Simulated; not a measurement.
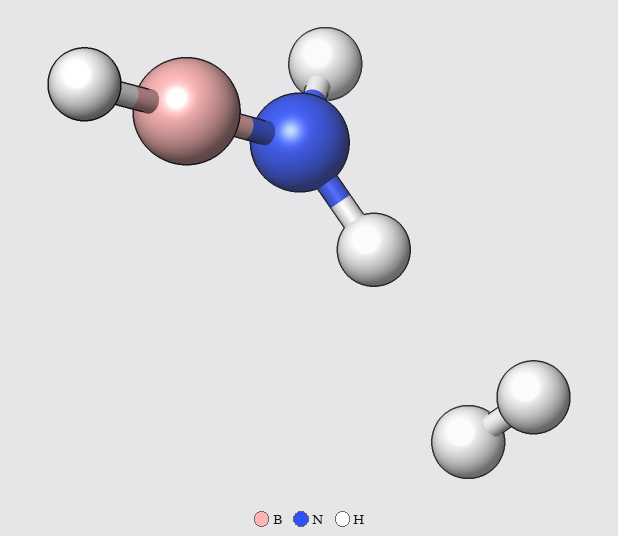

Charge +1, singlet. The computed structure is the end point of a PBE-D4/def2-SVP optimisation. No frequency run is at hand to confirm it as a minimum. Level of theory: RKS PBE-D4/def2-SVP.

Computed properties:

The species is BH₅N⁺.
- dispersion correction: −4.1 kJ/mol

Cost: the run behind this (7 atoms in its input) took 13 s on 2 threads of Arm Neoverse V2. The host was shared, so the time is rough. The program was a development build.
